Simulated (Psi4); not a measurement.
**SnCl2 (SMILES [Cl][Sn][Cl]) at B3LYP/def2-SVPD (core potential, sweep point 2)**

Aim: the vertical singlet–triplet gap of SnCl2 at B3LYP/def2-SVPD (core potential, sweep point 2), from 2 runs. The job is set up through a Python script.

The results are computed with Psi4 1.11.

## 1. The molecule

The species is SnCl2 (3 atoms), meant as a singlet with charge 0. As SMILES, `[Cl][Sn][Cl]`. Geometry: a GFN2-xTB relaxation, a rough one for these elements and not checked as a minimum.

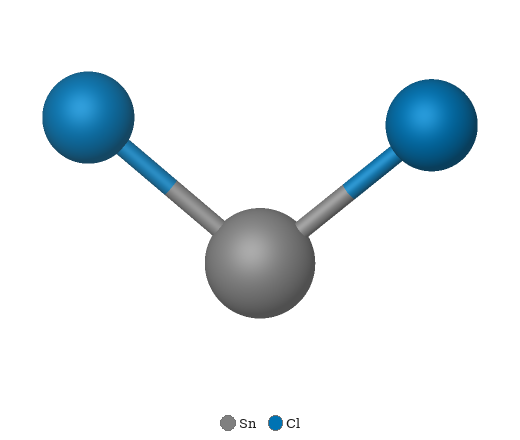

Viewed from a chosen angle; tin grey, chlorine blue.

## 2. A single-point energy at B3LYP/def2-SVPD (core potential, sweep point 2)

run.py reads:

```python
import psi4

psi4.set_memory(1600000000)
psi4.set_num_threads(1)
psi4.set_output_file('output.dat', False)

m = psi4.geometry("""
Sn     0.004910    -0.007160    -1.023740
Cl     1.812600    -0.019020     0.521020
Cl    -1.817510     0.026180     0.502720
symmetry c1
""")

psi4.set_options(dict(basis='def2-SVPD', reference='rks', puream=True, scf_type='pk', dft_radial_points=99, dft_spherical_points=590))

e_tot, wfn = psi4.energy('B3LYP', molecule=m, return_wfn=True)
print(f'B3LYP energy: {e_tot:.10f} Eh')
```

The run is started by

```sh
$ python run.py
```

output.dat:

```text
[...]
    !!!  WARNING: ECP capability is in beta. Please check occupations closely.  !!!
[...]
  Running in c1 symmetry.
[...]
  Nuclear repulsion =  208.601236606419718
[...]
  Multiplicity = 1
[...]
  Nalpha       = 28
  Nbeta        = 28
[...]
    Number of basis functions: 86
[...]
   @RKS iter   1: -1134.47125127264644   -1.06442e+00   6.19652e-03 ADIIS/DIIS
[...]
   @RKS iter   8: -1134.63917483651630   -2.10491e-08   2.66389e-07 DIIS
[...]
    Orbital Energies [Eh]
    ---------------------
    Doubly Occupied:
       1A   -101.502965     2A   -101.502917     3A     -9.454940
       4A     -9.454889     5A     -7.220238     6A     -7.220186
       7A     -7.216701     8A     -7.216650     9A     -7.215328
      10A     -7.215276    11A     -5.157355    12A     -3.501542
      13A     -3.496560    14A     -3.494114    15A     -1.083295
      16A     -1.080461    17A     -1.079615    18A     -1.078291
      19A     -1.074011    20A     -0.812600    21A     -0.796120
      22A     -0.497356    23A     -0.375785    24A     -0.344188
      25A     -0.341424    26A     -0.323814    27A     -0.313963
      28A     -0.292939
[...]
  @RKS Final Energy: -1134.63917483651630
   => Energetics <=
    Nuclear Repulsion Energy =            208.6012366064197181
    One-Electron Energy =               -2063.0556984363574884
    Two-Electron Energy =                 780.0443866401229798
    DFT Exchange-Correlation Energy =     -60.2290996467014565
    Empirical Dispersion Energy =           0.0000000000000000
    VV10 Nonlocal Energy =                  0.0000000000000000
    Total Energy =                      -1134.6391748365163039
[...]
 Multipole Moments:
 ------------------------------------------------------------------------------------
     Multipole            Electronic (a.u.)      Nuclear  (a.u.)        Total (a.u.)
 ------------------------------------------------------------------------------------
 L = 1.  Multiply by 2.5417464519 to convert [e a0] to [Debye]
 Dipole X            :         -0.1953279            0.1894463           -0.0058816
 Dipole Y            :        -40.1377313           38.7973534           -1.3403779
 Dipole Z            :          0.0000003           -0.0000000            0.0000003
 Magnitude           :                                                    1.3403908
[...]
```

Standard output:

```text
B3LYP energy: -1134.6391748365 Eh
```

Wall time 5.7 s (1 thread of Intel Xeon Platinum 8488C (Sapphire Rapids), shared host); peak memory 0.66 GiB.

## 3. The triplet, same level

job.py reads:

```python
import psi4

psi4.set_memory(1600000000)
psi4.set_num_threads(1)
psi4.set_output_file('run.log', False)

mol = psi4.geometry("""
0 3
Sn     0.004910    -0.007160    -1.023740
Cl     1.812600    -0.019020     0.521020
Cl    -1.817510     0.026180     0.502720
symmetry c1
""")

psi4.set_options(dict(reference='uks', puream=True, scf_type='pk', dft_radial_points=99, dft_spherical_points=590, maxiter=150))

result, w = psi4.energy("b3lyp/def2-SVPD", return_wfn=True)
print('E =', round(result, 9))
```

The run is started by

```sh
$ python job.py
```

run.log:

```text
[...]
    !!!  WARNING: ECP capability is in beta. Please check occupations closely.  !!!
[...]
  Running in c1 symmetry.
[...]
  Nuclear repulsion =  208.601236606419718
[...]
  Multiplicity = 3
[...]
  Nalpha       = 29
  Nbeta        = 27
[...]
    Number of basis functions: 86
[...]
   @UKS iter   1: -1134.30495256804625   -8.98124e-01   6.71788e-03 ADIIS/DIIS
[...]
   @UKS iter  10: -1134.52843822471277   -7.86911e-08   7.84339e-07 DIIS
[...]
   @S^2 Observed:                2.004253104E+00
[...]
    Orbital Energies [Eh]
    ---------------------
    Alpha Occupied:
       1A   -101.530853     2A   -101.530838     3A     -9.481717
       4A     -9.481700     5A     -7.251540     6A     -7.251525
       7A     -7.241603     8A     -7.241584     9A     -7.241320
      10A     -7.241303    11A     -5.156255    12A     -3.499270
      13A     -3.497515    14A     -3.492255    15A     -1.086921
      16A     -1.081251    17A     -1.075630    18A     -1.075193
      19A     -1.074415    20A     -0.837265    21A     -0.822471
      22A     -0.516410    23A     -0.403719    24A     -0.363958
      25A     -0.358267    26A     -0.342546    27A     -0.334217
      28A     -0.326923    29A     -0.185061
    Alpha Virtual:
[...]
  @UKS Final Energy: -1134.52843822471277
   => Energetics <=
    Nuclear Repulsion Energy =            208.6012366064197181
    One-Electron Energy =               -2062.2588879885906863
    Two-Electron Energy =                 779.3283953266115986
    DFT Exchange-Correlation Energy =     -60.1991821691533460
    Empirical Dispersion Energy =           0.0000000000000000
    VV10 Nonlocal Energy =                  0.0000000000000000
    Total Energy =                      -1134.5284382247127724
[...]
 Multipole Moments:
 ------------------------------------------------------------------------------------
     Multipole            Electronic (a.u.)      Nuclear  (a.u.)        Total (a.u.)
 ------------------------------------------------------------------------------------
 L = 1.  Multiply by 2.5417464519 to convert [e a0] to [Debye]
 Dipole X            :         -0.1937623            0.1894463           -0.0043160
 Dipole Y            :        -39.7462798           38.7973534           -0.9489263
 Dipole Z            :          0.0000001           -0.0000000            0.0000001
 Magnitude           :                                                    0.9489362
[...]
```

On the terminal:

```text
E = -1134.528438225
```

It took 8.7 s on 1 thread of Intel Xeon Platinum 8488C (Sapphire Rapids), shared host; peak memory 0.66 GiB.

## 4. What came out

At B3LYP/def2-SVPD (core potential, sweep point 2):

```
                                        quantity           value
                           singlet: total energy  -1134.63917 Eh
                          singlet: dipole moment          3.41 D
                            singlet: HOMO energy        -7.97 eV
                            singlet: LUMO energy        -3.47 eV
                          singlet: HOMO–LUMO gap         4.50 eV
                           triplet: total energy  -1134.52844 Eh
                          triplet: dipole moment          2.41 D
     triplet: HOMO energy (highest over α and β)        -5.04 eV
                                   triplet: ⟨S²⟩           2.004
vertical energy of the triplet above the singlet        3.013 eV
```

What this shows: At this shape the triplet lies 3.01 eV (291 kJ/mol) above the singlet.
